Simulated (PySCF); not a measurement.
```xyz
5
charge 0, multiplicity 1
Si    1.3037    1.1483   -1.4918
H     1.4670   -0.1390   -0.7701
H    -0.0447    1.2007   -2.1111
H     2.3395    1.2571   -2.5499
H     1.4537    2.2740   -0.5354
```

Describe the molecule in this file.

The molecule is SiH4. The point group is Td. Coordination: 1 Si tetrahedral.

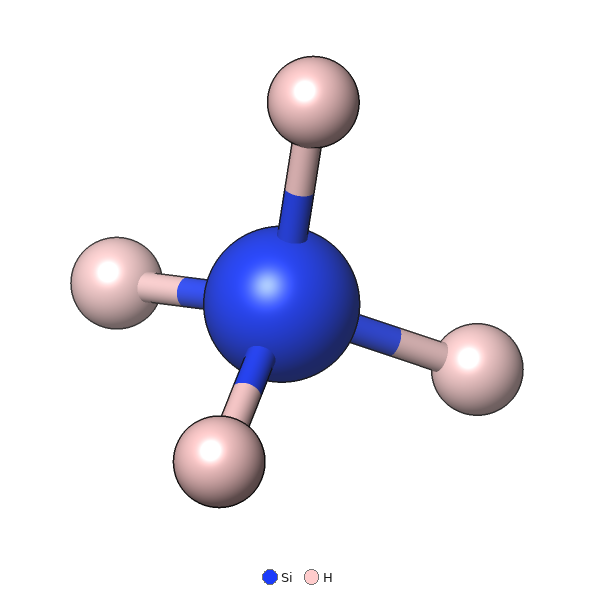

The picture comes from a calculation with PySCF.

The PBE0-D4/def2-TZVP vibrational analysis behind this (5 atoms in its input) needed 10 s of wall time on 4 threads of Arm Neoverse V2. The host was shared with other jobs.
